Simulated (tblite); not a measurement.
# C$_{6}$H$_{10}$FNSi: geometry relaxation (part 1 of 4)

The run: geometry relaxation of C$_{6}$H$_{10}$FNSi. Method and program: GFN2-xTB geometry optimisation, gas phase (tblite 0.8.0).

It belongs to a series of runs on one base structure; here: H on C replaced by propynyl.

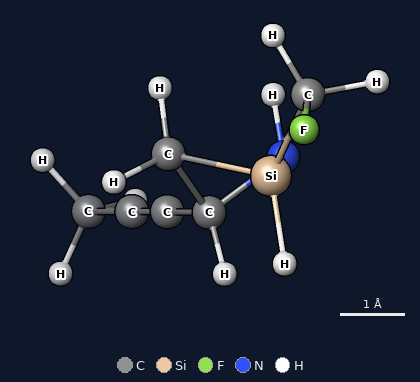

Figure 1. The structure as given in the input (ball-and-stick view, seen at an oblique angle).

Results in brief

```csv
quantity,value
outcome,converged
total energy,−741.7187 eV
hardware,"1 CPU thread, shared host"
wall time,2.6 s
peak memory,0.18 GiB
```

Input
```
{"job": {"kind": "relax", "xc": "GFN2-xTB", "basis": "xTB"}, "charge": 0, "multiplicity": 1}
C      4.222200    -0.132500     0.115700
C      2.749600    -0.264000    -0.117500
C      1.581700    -0.380900    -0.292000
C      0.157200    -0.512400    -0.527000
C     -0.548400     0.818100    -0.557200
Si    -2.036600    -0.337900    -0.412000
C     -3.532400     0.361900     0.364200
F     -4.504000     0.416200    -0.631700
N     -0.660200    -0.791100     0.664100
H      4.781600    -0.480000    -0.765300
H      4.413500     0.907900     0.374100
H      4.539900    -0.800100     0.956700
H     -0.157900    -1.179200    -1.333800
H     -0.523900     1.323300    -1.547000
H     -0.390600     1.473200     0.313600
H     -2.191200    -1.265600    -1.516600
H     -3.966700    -0.358000     1.120500
H     -3.451500     1.354800     0.800400
H     -0.492300    -0.144600     1.470900
```

The first line tells a small driver script what to run in tblite; the rest is the geometry in Å.

Command:
```bash
OMP_NUM_THREADS=1 python <driver script> task.json out
```

Log
```
step      E/eV     max force
  0    -739.20474    5.035
  1    -739.76743    6.180
  2    -739.97045    5.937
  3    -740.33600    1.274
  4    -740.46705    0.783
  5    -740.61483    1.091
  6    -740.68189    0.897
  7    -740.79498    0.714
  8    -740.87745    0.747
  9    -740.94621    0.825
 10    -740.99131    0.676
 11    -741.03346    0.551
 12    -741.06982    0.509
 13    -741.10178    0.475
 14    -741.12828    0.438
 15    -741.15047    0.319
 16    -741.17113    0.407
 17    -741.19000    0.420
 18    -741.20479    0.474
 19    -741.21580    0.541
 20    -741.22720    0.278
 21    -741.24018    0.198
 22    -741.24985    0.231
 23    -741.26200    0.251
 24    -741.27117    0.243
 25    -741.28114    0.484
 26    -741.29404    0.413
 27    -741.30860    0.545
 28    -741.33810    0.884
 29    -741.35540    0.421
 30    -741.38590    1.062
 31    -741.41059    0.557
 32    -741.43330    0.568
 33    -741.44801    0.470
 34    -741.45908    0.251
 35    -741.47003    0.272
 36    -741.47862    0.192
 37    -741.48738    0.253
 38    -741.49740    0.277
 39    -741.50434    0.204
 40    -741.50940    0.149
 41    -741.51380    0.143
 42    -741.51826    0.194
 43    -741.52281    0.230
 44    -741.52762    0.186
 45    -741.53199    0.150
 46    -741.53509    0.160
 47    -741.53818    0.164
 48    -741.54181    0.162
 49    -741.54691    0.229
 50    -741.55391    0.316
 51    -741.56262    0.319
 52    -741.57287    0.261
 53    -741.58467    0.303
 54    -741.59752    0.276
 55    -741.61133    0.335
 56    -741.62509    0.375
 57    -741.63729    0.323
 58    -741.64834    0.216
 59    -741.65660    0.293
 60    -741.65859    0.339
 61    -741.66807    0.195
 62    -741.67211    0.235
 63    -741.67709    0.254
 64    -741.68219    0.224
 65    -741.68748    0.159
 66    -741.69161    0.270
 67    -741.69455    0.180
 68    -741.69788    0.140
 69    -741.70171    0.166
 70    -741.70490    0.186
 71    -741.70685    0.171
 72    -741.70832    0.083
 73    -741.70985    0.091
 74    -741.71131    0.077
 75    -741.71211    0.072
 76    -741.71263    0.054
 77    -741.71316    0.058
 78    -741.71371    0.074
 79    -741.71412    0.079
 80    -741.71436    0.063
 81    -741.71459    0.043
 82    -741.71487    0.044
 83    -741.71519    0.056
 84    -741.71548    0.050
 85    -741.71568    0.037
 86    -741.71584    0.031
 87    -741.71600    0.033
 88    -741.71616    0.038
 89    -741.71631    0.027
 90    -741.71643    0.028
 91    -741.71653    0.022
 92    -741.71662    0.033
 93    -741.71672    0.035
 94    -741.71682    0.026
 95    -741.71693    0.024
 96    -741.71704    0.033
 97    -741.71721    0.041
 98    -741.71744    0.040
 99    -741.71771    0.067
100    -741.71792    0.069
101    -741.71810    0.073
102    -741.71828    0.046
103    -741.71846    0.027
104    -741.71858    0.019
105    -741.71864    0.016
106    -741.71868    0.014
107    -741.71872    0.010
108    -741.71875    0.009
```

Trajectory as extended XYZ (Å, eV, eV/Å), 43 of the 109 frames kept, from step=0 to step=108
```
19
Properties=species:S:1:pos:R:3:forces:R:3 step=0 energy=-739.20474
C     4.2222   -0.1325    0.1157   -1.1280  -0.7910   0.2820
C     2.7496   -0.2640   -0.1175    2.9600   0.0590   0.4540
C     1.5817   -0.3809   -0.2920   -1.5870  -0.7180  -0.5020
C     0.1572   -0.5124   -0.5270    1.3450   1.9270   1.8840
C    -0.5484    0.8181   -0.5572   -0.9980   2.2760  -4.3790
Si   -2.0366   -0.3379   -0.4120    1.4020   0.2820   1.1270
C    -3.5324    0.3619    0.3642   -2.3050  -0.6750   1.0660
F    -4.5040    0.4162   -0.6317    0.0610   0.2270   0.2320
N    -0.6602   -0.7911    0.6641   -1.2150  -3.6650   2.0240
H     4.7816   -0.4800   -0.7653   -0.2940   0.4340   0.1930
H     4.4135    0.9079    0.3741    0.2640  -0.1520  -0.1510
H     4.5399   -0.8001    0.9567   -0.4190   0.6060  -0.5180
H    -0.1579   -1.1792   -1.3338    0.9740   0.0960   0.2300
H    -0.5239    1.3233   -1.5470    0.7140   0.6150   0.5540
H    -0.3906    1.4732    0.3136    0.2660  -0.2810  -0.9040
H    -2.1912   -1.2656   -1.5166   -0.4080  -0.0890   0.0700
H    -3.9667   -0.3580    1.1205    0.3620   0.8280  -0.4980
H    -3.4515    1.3548    0.8004   -0.0790  -0.0150  -0.0090
H    -0.4923   -0.1446    1.4709    0.0830  -0.9660  -1.1560
19
Properties=species:S:1:pos:R:3:forces:R:3 step=3 energy=-740.33600
C     4.1991   -0.1493    0.1218    0.2130   0.1880  -0.1000
C     2.7809   -0.2725   -0.1107    0.0580  -0.1320   0.1080
C     1.6028   -0.3990   -0.2933   -0.4940  -0.0100   0.2390
C     0.1718   -0.4564   -0.4679    0.1430  -0.4120   0.0980
C    -0.5840    0.8653   -0.6483    0.0850  -0.0330  -0.5060
Si   -1.9998   -0.3269   -0.3578   -0.6260  -0.2340   0.4620
C    -3.5916    0.3485    0.3870    0.3040   0.0790  -0.1970
F    -4.5113    0.4261   -0.6264   -0.3270   0.1050  -0.0310
N    -0.6921   -0.9127    0.7116    0.3740  -0.0440  -0.7520
H     4.7681   -0.4609   -0.7565   -0.0950   0.1570  -0.0480
H     4.4242    0.8942    0.3662    0.0930  -0.1640  -0.0880
H     4.5234   -0.7811    0.9435   -0.1260  -0.0530   0.1830
H    -0.1021   -1.1603   -1.3061    0.9500   0.5480   0.6490
H    -0.4866    1.3799   -1.5808    0.4360   0.4680  -0.2710
H    -0.3839    1.4611    0.2539    0.0230   0.2560  -0.7540
H    -2.2095   -1.2626   -1.5043   -0.2070   0.3590   0.5900
H    -3.9667   -0.3394    1.1199   -0.4230  -0.1210   0.4360
H    -3.4591    1.3497    0.8006   -0.2450  -0.0640   0.0670
H    -0.4931   -0.1945    1.4276   -0.1380  -0.8940  -0.0830
19
Properties=species:S:1:pos:R:3:forces:R:3 step=5 energy=-740.61483
C     4.2022   -0.1467    0.1194    0.0150  -0.1450   0.0890
C     2.7849   -0.2845   -0.1022   -0.7730  -0.0580  -0.0160
C     1.5971   -0.4028   -0.2717    0.8420   0.3190   0.6160
C     0.1786   -0.4547   -0.4439    0.1920   0.3260  -0.1570
C    -0.5931    0.8622   -0.6937    0.1830   0.0420  -0.5920
Si   -2.0156   -0.3351   -0.3147    0.0840   0.0940  -0.2960
C    -3.6026    0.3473    0.3881   -0.4290  -0.1200   0.3350
F    -4.5334    0.4361   -0.6241   -0.0190  -0.0060   0.1680
N    -0.6808   -0.9553    0.6747    0.0110   0.1290  -0.3460
H     4.7590   -0.4450   -0.7595    0.0990  -0.0430  -0.2250
H     4.4350    0.8830    0.3586    0.0800   0.2380   0.0360
H     4.5095   -0.7777    0.9507    0.0000  -0.0500   0.0780
H    -0.0211   -1.1244   -1.2613    0.2440  -0.4390  -0.5750
H    -0.4435    1.4346   -1.6229    0.0960  -0.4320   0.4050
H    -0.3805    1.4759    0.1807   -0.0140   0.3850  -0.2580
H    -2.2309   -1.2383   -1.4598   -0.2070   0.0800   0.3160
H    -3.9944   -0.3370    1.1451   -0.2260   0.2200  -0.0490
H    -3.4787    1.3443    0.8054   -0.1880   0.0500   0.0870
H    -0.5017   -0.2726    1.4111    0.0100  -0.5900   0.3860
19
Properties=species:S:1:pos:R:3:forces:R:3 step=8 energy=-740.87745
C     4.2122   -0.1523    0.1233    0.1590   0.0980   0.0340
C     2.7925   -0.2926   -0.0775    0.7070   0.2170   0.1080
C     1.6068   -0.3648   -0.1732   -0.4450   0.3350   0.1160
C     0.2104   -0.4261   -0.4607    0.0120  -0.1790  -0.2950
C    -0.5792    0.8575   -0.7756    0.0210   0.0730   0.5670
Si   -2.0277   -0.3084   -0.2966    0.1170   0.6330  -0.1350
C    -3.6508    0.3418    0.4228    0.1200   0.1780   0.0240
F    -4.5669    0.4447   -0.5998   -0.0260  -0.0990   0.0870
N    -0.6706   -0.9831    0.5922   -0.3290   0.0970   0.3000
H     4.7558   -0.4328   -0.7834   -0.0540  -0.1020   0.2000
H     4.4544    0.8897    0.3530   -0.0270  -0.1100   0.0280
H     4.4968   -0.7814    0.9675    0.2130   0.0110  -0.1260
H     0.1130   -1.1342   -1.2834    0.0060  -0.0600  -0.3330
H    -0.3783    1.4456   -1.6547   -0.0500  -0.3690  -0.5930
H    -0.3829    1.5419    0.0540   -0.0390   0.0560   0.1110
H    -2.2906   -1.2130   -1.3799   -0.2790  -0.4060  -0.3730
H    -4.0668   -0.3150    1.1794   -0.1580  -0.0370   0.0480
H    -3.5300    1.3447    0.8260   -0.1350   0.0970   0.1610
H    -0.5079   -0.4530    1.4468    0.1900  -0.4340   0.0740
19
Properties=species:S:1:pos:R:3:forces:R:3 step=10 energy=-740.99131
C     4.2292   -0.1503    0.1292   -0.0300   0.0780   0.0320
C     2.8071   -0.2841   -0.0619    0.1130   0.1850   0.0600
C     1.6111   -0.3170   -0.1082   -0.1990   0.1250  -0.2830
C     0.2293   -0.4232   -0.4870   -0.0820  -0.1650   0.4160
C    -0.5642    0.8624   -0.7948    0.0940   0.0630   0.1210
Si   -2.0300   -0.2590   -0.3067   -0.1590  -0.0220  -0.1450
C    -3.6707    0.3485    0.4462    0.1570   0.1680  -0.0560
F    -4.5849    0.4419   -0.5801   -0.0390  -0.0450   0.0060
N    -0.6853   -0.9815    0.5609   -0.2390  -0.0380  -0.0170
H     4.7539   -0.4357   -0.7860   -0.0100  -0.0900   0.2100
H     4.4641    0.8914    0.3537    0.0830  -0.0580   0.0580
H     4.5072   -0.7844    0.9695    0.2950   0.0110  -0.0880
H     0.1790   -1.1476   -1.3240   -0.0240   0.3860   0.1950
H    -0.3519    1.4120   -1.6958   -0.1280  -0.2870  -0.5990
H    -0.3854    1.5851    0.0019    0.1160  -0.0560   0.2170
H    -2.3400   -1.2229   -1.3580   -0.1500  -0.0310  -0.0900
H    -4.1141   -0.3031    1.1970    0.0960  -0.0520  -0.0060
H    -3.5670    1.3535    0.8488   -0.1180   0.1170   0.1680
H    -0.4972   -0.5768    1.4754    0.2260  -0.2880  -0.1980
19
Properties=species:S:1:pos:R:3:forces:R:3 step=13 energy=-741.10178
C     4.2387   -0.1424    0.1413   -0.0250  -0.0180   0.0630
C     2.8131   -0.2534   -0.0394   -0.3790   0.0520   0.1150
C     1.6115   -0.2653   -0.0867    0.2180  -0.1510  -0.0640
C     0.2308   -0.4253   -0.4644   -0.0510   0.3200  -0.0380
C    -0.5438    0.8732   -0.8106   -0.1440  -0.1010  -0.2790
Si   -2.0459   -0.2214   -0.3322   -0.0180  -0.2210   0.0540
C    -3.6785    0.3722    0.4639   -0.0980   0.0200   0.0080
F    -4.6028    0.4362   -0.5609    0.0010   0.0950   0.0120
N    -0.7245   -0.9888    0.5337    0.1830   0.0100  -0.1300
H     4.7528   -0.4500   -0.7657    0.0280  -0.0120  -0.0690
H     4.4866    0.8908    0.3633    0.1660   0.1040   0.0640
H     4.5535   -0.7847    0.9608    0.0770   0.0120   0.0610
H     0.2276   -1.1107   -1.3320   -0.1110   0.1840   0.2270
H    -0.3494    1.3368   -1.7877   -0.1320  -0.3100   0.3350
H    -0.3701    1.6133   -0.0208    0.1270  -0.0790  -0.2360
H    -2.4012   -1.2313   -1.3513   -0.0400   0.2500   0.0800
H    -4.1323   -0.2953    1.2053    0.3320   0.0200  -0.0840
H    -3.6137    1.3754    0.8885   -0.0550   0.0130   0.0090
H    -0.4623   -0.7201    1.4749   -0.0810  -0.1900  -0.1280
19
Properties=species:S:1:pos:R:3:forces:R:3 step=15 energy=-741.15047
C     4.2418   -0.1382    0.1512    0.0680   0.0260   0.0330
C     2.8089   -0.2336   -0.0139    0.1810   0.0310   0.1510
C     1.6115   -0.2493   -0.0761   -0.0510  -0.0210   0.1090
C     0.2306   -0.4027   -0.4521    0.1060   0.1000  -0.2480
C    -0.5464    0.8694   -0.8389   -0.2510  -0.0730   0.1830
Si   -2.0574   -0.2157   -0.3320    0.1020   0.0370   0.1910
C    -3.6902    0.3879    0.4731    0.0420   0.0430  -0.0460
F    -4.6172    0.4422   -0.5491   -0.0050   0.0980   0.0170
N    -0.7310   -1.0004    0.5043    0.1670   0.1300   0.1220
H     4.7512   -0.4550   -0.7595   -0.0810   0.0480  -0.0350
H     4.5125    0.8943    0.3714    0.0810  -0.0190   0.0200
H     4.5808   -0.7830    0.9619   -0.0610   0.0390   0.0580
H     0.2616   -1.0730   -1.3144   -0.1580  -0.1600  -0.1710
H    -0.3489    1.2867   -1.8273   -0.1250  -0.1550   0.1820
H    -0.3530    1.6254   -0.0674   -0.0060  -0.0040  -0.3000
H    -2.4423   -1.2142   -1.3348   -0.0730   0.1070  -0.0810
H    -4.1240   -0.2906    1.2101    0.2360  -0.0680  -0.0050
H    -3.6467    1.3869    0.9114    0.0100   0.0020  -0.0520
H    -0.4516   -0.8277    1.4623   -0.1810  -0.1610  -0.1260
19
Properties=species:S:1:pos:R:3:forces:R:3 step=18 energy=-741.20479
C     4.2584   -0.1278    0.1730    0.0140   0.0390   0.0400
C     2.8158   -0.1981    0.0457    0.2100   0.0230   0.0570
C     1.6184   -0.2172   -0.0404   -0.0490   0.0880  -0.0690
C     0.2466   -0.3705   -0.4622    0.0110  -0.3910   0.1670
C    -0.5740    0.8552   -0.8620    0.2210  -0.0090   0.0260
Si   -2.0657   -0.2031   -0.3100   -0.0150  -0.0220   0.0840
C    -3.6996    0.4180    0.4836    0.1260  -0.0030   0.0180
F    -4.6395    0.4639   -0.5261    0.0380   0.0080   0.0430
N    -0.7216   -0.9931    0.4711   -0.2750   0.0350  -0.3850
H     4.7356   -0.4559   -0.7547   -0.1410   0.0790   0.0420
H     4.5641    0.8980    0.3870    0.0110  -0.0500  -0.0150
H     4.6147   -0.7759    0.9732   -0.0900   0.0110   0.0620
H     0.2924   -1.0439   -1.3228   -0.0050  -0.1640  -0.1640
H    -0.3723    1.1814   -1.8683   -0.2270   0.1510  -0.3040
H    -0.3302    1.6567   -0.1737   -0.1120   0.2520   0.0490
H    -2.5188   -1.1711   -1.3201   -0.0180   0.0840  -0.0650
H    -4.0805   -0.2932    1.2164    0.0340  -0.0540   0.0170
H    -3.6959    1.4077    0.9405    0.1250   0.0280  -0.0400
H    -0.4576   -1.0219    1.4297    0.1400  -0.1040   0.4360
19
Properties=species:S:1:pos:R:3:forces:R:3 step=21 energy=-741.24018
C     4.2678   -0.1202    0.1886   -0.0630   0.0140   0.0550
C     2.8251   -0.1791    0.0772   -0.1970   0.0140  -0.0050
C     1.6262   -0.1931   -0.0262    0.0340  -0.1370  -0.0870
C     0.2566   -0.3862   -0.4585   -0.0270   0.0970  -0.0690
C    -0.5635    0.8495   -0.8755    0.0280  -0.0480  -0.0950
Si   -2.0691   -0.1933   -0.3003    0.0910   0.0590  -0.1320
C    -3.6965    0.4315    0.4942    0.0270  -0.0400   0.0480
F    -4.6454    0.4735   -0.5089    0.0710  -0.0170   0.0460
N    -0.7301   -0.9875    0.4634    0.0150   0.0000  -0.0360
H     4.7159   -0.4501   -0.7491   -0.0390   0.0180  -0.0140
H     4.5901    0.8978    0.3937    0.0370   0.0770   0.0290
H     4.6233   -0.7721    0.9844   -0.0460  -0.0140   0.0650
H     0.3105   -1.0467   -1.3412    0.0440  -0.0580   0.1720
H    -0.4055    1.1407   -1.9099   -0.1540   0.0620   0.0270
H    -0.3310    1.6930   -0.2232   -0.0460  -0.0490  -0.0920
H    -2.5587   -1.1436   -1.3185    0.0240   0.1110  -0.0150
H    -4.0608   -0.2965    1.2210   -0.0020   0.0300   0.0280
H    -3.7073    1.4202    0.9522    0.1600   0.0020   0.0040
H    -0.4572   -1.1287    1.4169    0.0430  -0.1200   0.0710
```

Hardware: one thread of Intel Xeon at 2.5 GHz. The machine was shared with other jobs.
